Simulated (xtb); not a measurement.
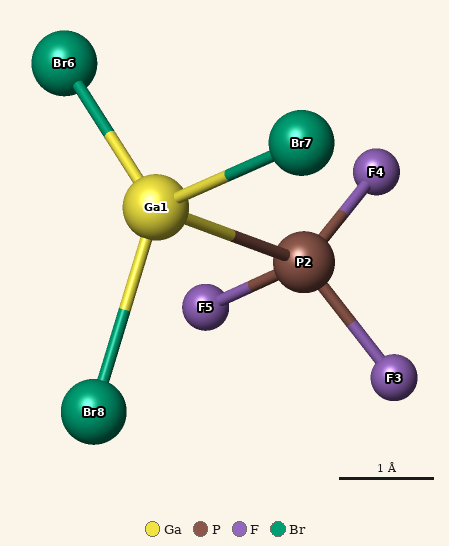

**Figure 1.** The structure (ball-and-stick view, seen at a tilt; atoms are numbered from 1 in the order of the input). Sticks mark near contacts. Bond lengths as drawn: Br–Ga 2.28 Å, F–P 1.57 Å and Ga–P 2.58 Å.

# Frequency calculation of GaPBr3F3 (part 1 of 2)

The run: frequency calculation of GaPBr3F3 (Ga(PF3)Br3). Method and program: GFN2-xTB (xtb 6.7.1).

The geometry was optimised with GFN2-xTB.

Input file (mol.xyz):
```
8

Ga     0.00880500     0.02169500    -1.55532100
P     -0.10098300     0.13732500     1.02155900
F     -1.31423700    -0.15986400     1.97821600
F      0.67984300     1.08507500     2.00516800
F      0.70496100    -1.16158700     1.38578800
Br     2.28160400     0.13722300    -1.37305100
Br    -1.16551100     1.91280200    -2.03810400
Br    -1.09448100    -1.97266900    -1.42426600
```

File xcontrol:
```
$hess
   step=0.002
$end
```

Launched with:
```bash
xtb mol.xyz --gfn 2 -c 0 --input xcontrol --hess | tee mol.out
```

Log:
```
* xtb version 6.7.1
   ID    Z sym.   atoms
    1   31 Ga     1
    2   15 P      2
    3    9 F      3-5
    4   35 Br     6-8

           -------------------------------------------------
          |                Calculation Setup                |
           -------------------------------------------------

          program call               : xtb mol.xyz --gfn 2 -c 0 --input xcontrol --hess
          coordinate file            : mol.xyz
          omp threads                :                     1

           -------------------------------------------------
          |                 G F N 2 - x T B                 |
           -------------------------------------------------

      * Hamiltonian:
        H0-scaling (s, p, d)           1.850000    2.230000    2.230000
        zeta-weighting                 0.500000
      * Dispersion:
        s8                             2.700000
        a1                             0.520000
        a2                             5.000000
        s9                             5.000000
      * Repulsion:
        kExp                           1.500000    1.000000
        rExp                           1.000000
      * Coulomb:
        alpha                          2.000000
        third order                    shell-resolved
        anisotropic                    true
        a3                             3.000000
        a5                             4.000000
        cn-shift                       1.200000
        cn-exp                         4.000000
        max-rad                        5.000000

          ...................................................
          :                      SETUP                      :
          :.................................................:
          :  # basis functions                  62          :
          :  # atomic orbitals                  57          :
          :  # shells                           21          :
          :  # electrons                        50          :
          :  max. iterations                   250          :
          :  Hamiltonian                  GFN2-xTB          :
          :  restarted?                      false          :
          :  GBSA solvation                  false          :
          :  PC potential                    false          :
          :  electronic temp.          300.0000000     K    :
          :  accuracy                    1.0000000          :
          :  -> integral cutoff          0.2500000E+02      :
          :  -> integral neglect         0.1000000E-07      :
          :  -> SCF convergence          0.1000000E-05 Eh   :
          :  -> wf. convergence          0.1000000E-03 e    :
          :  Broyden damping             0.4000000          :
          :  net charge                          0          :
          :  unpaired electrons                  0          :
          ...................................................

 iter      E             dE          RMSdq      gap      omega  full diag
   1    -30.4622486 -0.304622E+02  0.100E+01    4.63       0.0  T
   2    -30.5279384 -0.656898E-01  0.887E+00    4.65       1.0  T
   3    -30.5372605 -0.932215E-02  0.694E+00    4.67       1.0  T
   4    -30.5343865  0.287405E-02  0.420E+00    4.37       1.0  T
   5    -30.5430033 -0.861686E-02  0.937E-01    4.58       1.0  T
   6    -30.5439808 -0.977472E-03  0.359E-01    4.49       1.0  T
   7    -30.5440424 -0.615705E-04  0.154E-01    4.53       1.0  T
   8    -30.5440797 -0.373235E-04  0.917E-02    4.51       1.0  T
   9    -30.5440979 -0.182159E-04  0.148E-02    4.52       2.4  T
  10    -30.5440986 -0.663153E-06  0.877E-03    4.52       4.0  T
  11    -30.5440986 -0.507486E-07  0.468E-03    4.52       7.5  T
  12    -30.5440987 -0.486346E-07  0.267E-03    4.52      13.2  T
  13    -30.5440987  0.517193E-08  0.273E-03    4.52      12.9  T
  14    -30.5440987 -0.176630E-07  0.946E-04    4.52      37.4  T
  15    -30.5440987 -0.706724E-09  0.269E-04    4.52     131.6  T

   *** convergence criteria satisfied after 15 iterations ***

         #    Occupation            Energy/Eh            Energy/eV
      -------------------------------------------------------------
         1        2.0000           -0.9279981             -25.2521
       ...           ...                  ...                  ...
        19        2.0000           -0.4936334             -13.4324
        20        2.0000           -0.4800792             -13.0636
        21        2.0000           -0.4785946             -13.0232
        22        2.0000           -0.4754524             -12.9377
        23        2.0000           -0.4745585             -12.9134
        24        2.0000           -0.4712504             -12.8234
        25        2.0000           -0.4624021             -12.5826 (HOMO)
        26                         -0.2963898              -8.0652 (LUMO)
        27                         -0.2659392              -7.2366
        28                         -0.2601058              -7.0778
        29                         -0.1171601              -3.1881
        30                         -0.0771861              -2.1003
       ...                                ...                  ...
        57                          3.1711866              86.2924
      -------------------------------------------------------------
                  HL-Gap            0.1660123 Eh            4.5174 eV
             Fermi-level           -0.3793960 Eh          -10.3239 eV

 SCC (total)                   0 d,  0 h,  0 min,  0.043 sec
 SCC setup                      ...        0 min,  0.000 sec (  0.439%)
 Dispersion                     ...        0 min,  0.000 sec (  0.126%)
 classical contributions        ...        0 min,  0.000 sec (  0.061%)
 integral evaluation            ...        0 min,  0.007 sec ( 16.257%)
 iterations                     ...        0 min,  0.022 sec ( 50.894%)
 molecular gradient             ...        0 min,  0.014 sec ( 31.522%)
 printout                       ...        0 min,  0.000 sec (  0.643%)

         :::::::::::::::::::::::::::::::::::::::::::::::::::::
         ::                     SUMMARY                     ::
         :::::::::::::::::::::::::::::::::::::::::::::::::::::
         :: total energy             -30.501216701050 Eh    ::
         :: gradient norm              0.000035974683 Eh/a0 ::
         :: HOMO-LUMO gap              4.517425537890 eV    ::
         ::.................................................::
         :: SCC energy               -30.544074474101 Eh    ::
         :: -> isotropic ES            0.047481262478 Eh    ::
         :: -> anisotropic ES          0.010761680633 Eh    ::
         :: -> anisotropic XC         -0.024138438439 Eh    ::
         :: -> dispersion             -0.011643745164 Eh    ::
         :: repulsion energy           0.042857773051 Eh    ::
         :: add. restraining           0.000000000000 Eh    ::
         :: total charge              -0.000000000000 e     ::
         :::::::::::::::::::::::::::::::::::::::::::::::::::::

           -------------------------------------------------
          |                Numerical Hessian                |
           -------------------------------------------------
step length          :   0.00200
SCC accuracy         :   0.30000
Hessian scale factor :   1.00000
frozen atoms in %    :   0.00000    0
RMS gradient         :   0.00003
estimated CPU  time      0.02 min

writing file <hessian>.

 projected vibrational frequencies (cm⁻¹)
eigval :       -0.00    -0.00    -0.00    -0.00     0.00     0.00
eigval :       10.95    31.74    48.21    60.52    61.66    69.37
eigval :       78.43    93.22   152.29   200.18   296.51   305.47
eigval :      324.77   325.33   433.12   776.55   779.30   844.40
           -------------------------------------------------
          |                Property Printout                |
           -------------------------------------------------

    * Orbital Energies and Occupations

         #    Occupation            Energy/Eh            Energy/eV
      -------------------------------------------------------------
         1        2.0000           -0.9279980             -25.2521
       ...           ...                  ...                  ...
        13        2.0000           -0.6085226             -16.5587
        14        2.0000           -0.5940685             -16.1654
        15        2.0000           -0.5934307             -16.1481
        16        2.0000           -0.5931234             -16.1397
        17        2.0000           -0.5340128             -14.5312
        18        2.0000           -0.4944951             -13.4559
        19        2.0000           -0.4936332             -13.4324
        20        2.0000           -0.4800791             -13.0636
        21        2.0000           -0.4785951             -13.0232
        22        2.0000           -0.4754525             -12.9377
        23        2.0000           -0.4745586             -12.9134
        24        2.0000           -0.4712505             -12.8234
        25        2.0000           -0.4624022             -12.5826 (HOMO)
        26                         -0.2963891              -8.0652 (LUMO)
        27                         -0.2659383              -7.2366
        28                         -0.2601050              -7.0778
        29                         -0.1171598              -3.1881
        30                         -0.0771861              -2.1003
        31                         -0.0752832              -2.0486
        32                         -0.0245806              -0.6689
        33                         -0.0237370              -0.6459
        34                         -0.0194745              -0.5299
        35                         -0.0185909              -0.5059
        36                         -0.0125270              -0.3409
       ...                                ...                  ...
        57                          3.1711857              86.2924
      -------------------------------------------------------------
                  HL-Gap            0.1660131 Eh            4.5174 eV
             Fermi-level           -0.3793957 Eh          -10.3239 eV

     #   Z          covCN         q      C6AA      α(0)
     1  31 Ga       3.296    -0.126   222.115    33.422
     2  15 P        3.214     0.725   131.868    20.628
     3   9 F        0.740    -0.161    10.849     3.890
     4   9 F        0.740    -0.161    10.848     3.890
     5   9 F        0.740    -0.151    10.745     3.871
     6  35 Br       0.890    -0.044   186.083    21.994
     7  35 Br       0.824    -0.038   185.776    21.975
     8  35 Br       0.889    -0.044   186.080    21.994

 Mol. C6AA /au·bohr⁶  :       5799.770316
 Mol. C8AA /au·bohr⁸  :     363324.205594
 Mol. α(0) /au        :        131.664994

Wiberg/Mayer (AO) data.
largest (>0.10) Wiberg bond orders for each atom
```

Cost: the xtb run behind this (8 atoms in its input) needed 1.6 s (wall time) on one thread of Intel Xeon at 2.5 GHz (Skylake/Cascade Lake). The host was shared with other jobs.
